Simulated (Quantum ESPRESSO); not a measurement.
# Band gap under strain: germanene monolayer

Runs of germanene monolayer, by PBEsol in Quantum ESPRESSO; each point is a run of its own.

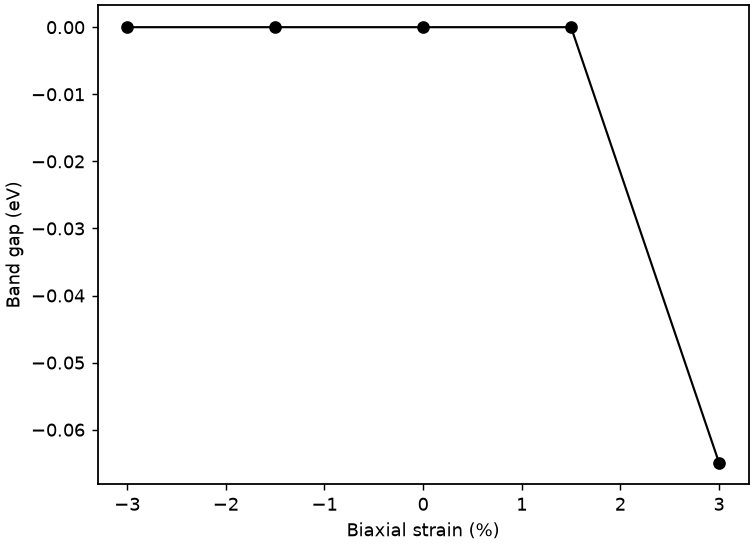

The gap is 0.00 eV in the starting cell, from which the strain counts, 0.00 eV at −3 % and −0.06 eV at +3 %. Among these cells the one at −1.5 % has the lowest energy, so the starting cell isn't quite the equilibrium of this functional. The gaps are taken between the mesh's k-points, so a finer mesh can make them a little smaller.

Unless a measurement is named, the values are calculated.

Cost of the run (Quantum ESPRESSO, whole script of 5 runs, PBEsol, Ge, k-mesh 12×12×1, cutoff 40 Ry): 3.3 min of wall time on 2 MPI ranks of Arm Neoverse V1, shared host.

[This study's Quantum ESPRESSO runs used version 7.5.]
